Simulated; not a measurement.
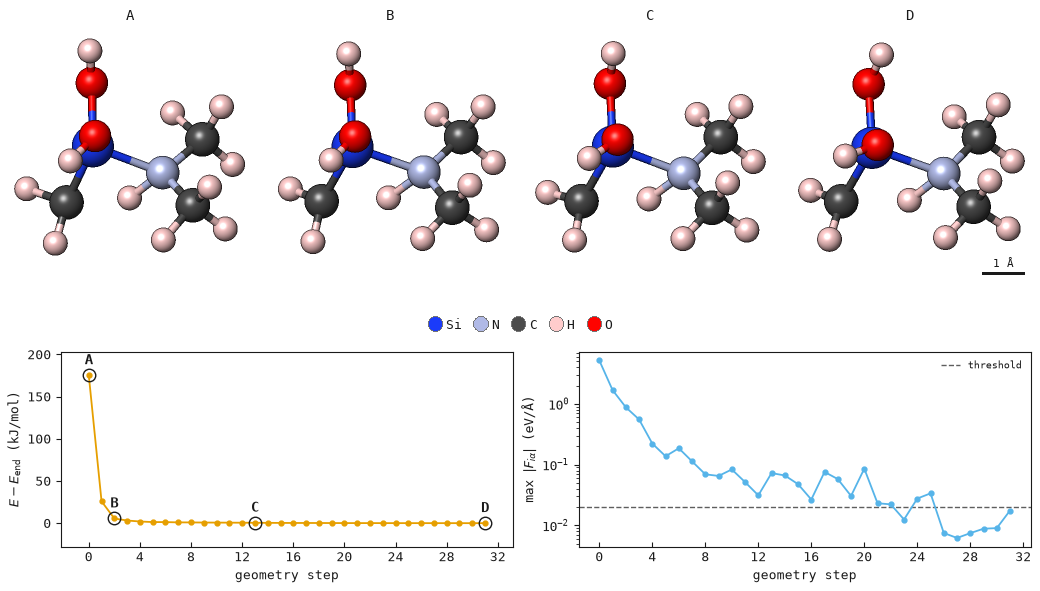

Frames of a saddle-point search of C3H11NO2Si, marked on the history of the run. A ball-and-stick model, seen from a free direction.

Computed with an electronic-structure code, RKS CAM-B3LYP-D4/def2-SVP.

The input:
```yaml
crystal:
  periodic: [false, false, false]
  atoms:
    - {symbol: Si, position_ang: [0.775448, -0.859474, 0.412788]}
    - {symbol: N, position_ang: [-0.320537, 0.527485, -0.179919]}
    - {symbol: C, position_ang: [-1.635821, 0.284302, -0.527131]}
    - {symbol: C, position_ang: [0.141390, 1.551060, -1.069441]}
    - {symbol: C, position_ang: [0.338747, -0.412538, 1.984439]}
    - {symbol: H, position_ang: [-0.167260, 0.668430, 0.984691]}
    - {symbol: O, position_ang: [2.274337, -0.437957, -0.242465]}
    - {symbol: O, position_ang: [0.274259, -2.221058, -0.398691]}
    - {symbol: H, position_ang: [-2.270517, 1.140123, -0.549460]}
    - {symbol: H, position_ang: [-1.867071, -0.318172, -1.430243]}
    - {symbol: H, position_ang: [-2.161130, -0.440870, 0.288265]}
    - {symbol: H, position_ang: [0.306382, 1.254361, -2.087749]}
    - {symbol: H, position_ang: [-0.451898, 2.474183, -0.991730]}
    - {symbol: H, position_ang: [1.312981, 1.774114, -0.653666]}
    - {symbol: H, position_ang: [1.393746, -0.273586, 2.766250]}
    - {symbol: H, position_ang: [-0.430693, -0.718498, 2.659701]}
    - {symbol: H, position_ang: [2.669993, -1.013006, -0.899369]}
    - {symbol: H, position_ang: [-0.124086, -2.914596, 0.186211]}
basis:
  gaussian: {orbitals: def2-SVP}
hamiltonian: {xc: {name: CAM-B3LYP}, dispersion: d4}
saddle:
  f_tol: 0.02
  max_steps: 40
  mode_guess:
    - [0.1441, -0.1473, 0.2411]
    - [-0.0398, 0.0635, 0.1300]
    - [-0.0212, 0.0134, 0.0574]
    - [0.0018, 0.0179, 0.0512]
    - [0.1039, -0.1209, 0.0830]
    - [-0.2745, 0.2843, -0.7957]
    - [-0.0189, 0.0267, -0.0108]
    - [-0.0111, 0.0653, -0.0483]
    - [-0.0204, -0.0012, 0.0161]
    - [0.0756, 0.0194, 0.0641]
    - [0.0030, -0.0094, 0.0272]
    - [-0.0221, -0.0579, 0.0651]
    - [0.0174, 0.0141, 0.0169]
    - [0.0221, -0.0342, 0.0292]
    - [0.0358, -0.0896, 0.0648]
    - [0.0070, -0.0387, 0.0364]
    - [-0.0143, -0.0083, -0.0014]
    - [0.0116, 0.0028, -0.0265]
```

Command:
```bash
dft run in.yaml --threads 2 --pin off --events-out ev --progress --plain --max-ram 20480MiB --backend cpu
```

> Describe the path.

H17 moves most after the best rigid fit: 0.32 Å. Largest moves by element: H 0.32 Å, O 0.23 Å, C 0.20 Å, Si 0.04 Å, N 0.03 Å. Some distances before and after: C5–H15 1.320 → 1.097 Å, C4–H14 1.263 → 1.098 Å, C3–H11 1.211 → 1.099 Å, C5–H6 1.557 → 1.656 Å. Bond angles that change, for instance: Si1–C5–H16 134.2° → 117.2°, H10–C3–H11 97.6° → 107.9°, N2–C3–H10 119.9° → 111.4°. Among other motions, groups turn about Si1–O8 by about 30°, Si1–O7 by about 25°. After 31 geometry steps the energy has fallen by 175.3 kJ/mol. Largest force component: 5.2 eV/Å at the start, 0.018 eV/Å at the end. The forces were under the threshold at step 23 (counted from 0), but the run went on from there. The run took roughly 28 core-minutes on a shared host. From step 0 to 2: C5 moves most (0.14 Å), energy −169.8 kJ/mol. From step 2 to 13: H17 moves most (0.14 Å), energy −5.08 kJ/mol. From step 13 to 31: H17 moves most (0.20 Å), energy −0.46 kJ/mol.

```tsv
step	E − E(0), kJ/mol	largest force component, eV/Å
0	0.00	5.1915
1	-149.47	1.6864
2	-169.79	0.8812
3	-172.19	0.5546
4	-173.35	0.2222
5	-174.02	0.1376
6	-174.07	0.1862
7	-174.39	0.1133
8	-174.46	0.0693
9	-174.58	0.0652
10	-174.66	0.0834
11	-174.74	0.0517
12	-174.79	0.0312
13	-174.88	0.0726
14	-174.96	0.0664
16	-175.09	0.0267
17	-175.10	0.0759
18	-175.14	0.0579
19	-175.18	0.0305
20	-175.22	0.0860
21	-175.24	0.0232
22	-175.25	0.0222
23	-175.26	0.0125
24	-175.28	0.0277
25	-175.29	0.0337
27	-175.30	0.0062
28	-175.31	0.0075
29	-175.32	0.0088
30	-175.33	0.0090
31	-175.33	0.0176
```

Hardware used: 2 threads of AMD EPYC 7R13. The machine was shared, and the program was a development build.
